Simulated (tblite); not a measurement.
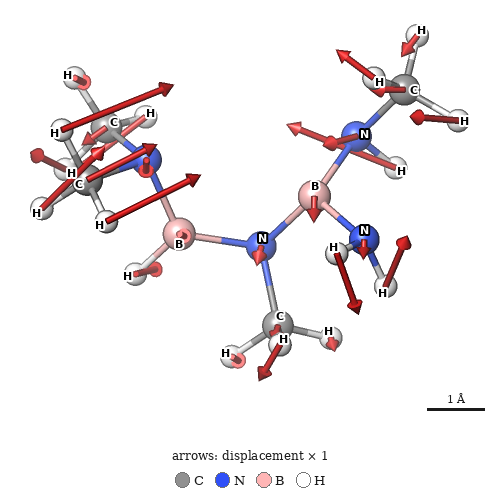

This is a relaxation of C4H16B2N4. The starting structure is drawn; red arrows show the displacements, at their true length. The two geometries are superimposed by the best rigid fit.

Style: ball-and-stick. Shown face on.

Method: GFN2-xTB geometry optimisation, gas phase in tblite. 

Question: What happened in the run?

Answer: An H atom moves most after the best rigid fit: 2.29 Å. Largest moves by element: H 2.29 Å, C 1.42 Å, N 0.90 Å, B 0.61 Å. Among the contacts that change: B–N 1.538 → 1.415 Å, B–N 1.513 → 1.413 Å, B–N 1.536 → 1.454 Å, B–N 1.499 → 1.424 Å. Bond angles that change, for instance: C–N–B 110.3° → 129.9°, B–N–C 106.8° → 126.1°, B–N–C 104.4° → 122.3°. Over 182 geometry steps the energy falls by 380.1 kJ/mol.

The GFN2-xTB geometry optimisation behind this (26 atoms in its input) took 2.9 s (wall time) on one thread of Arm Neoverse N1, with a peak memory of 0.19 GiB. The host was shared, so the time is rough.
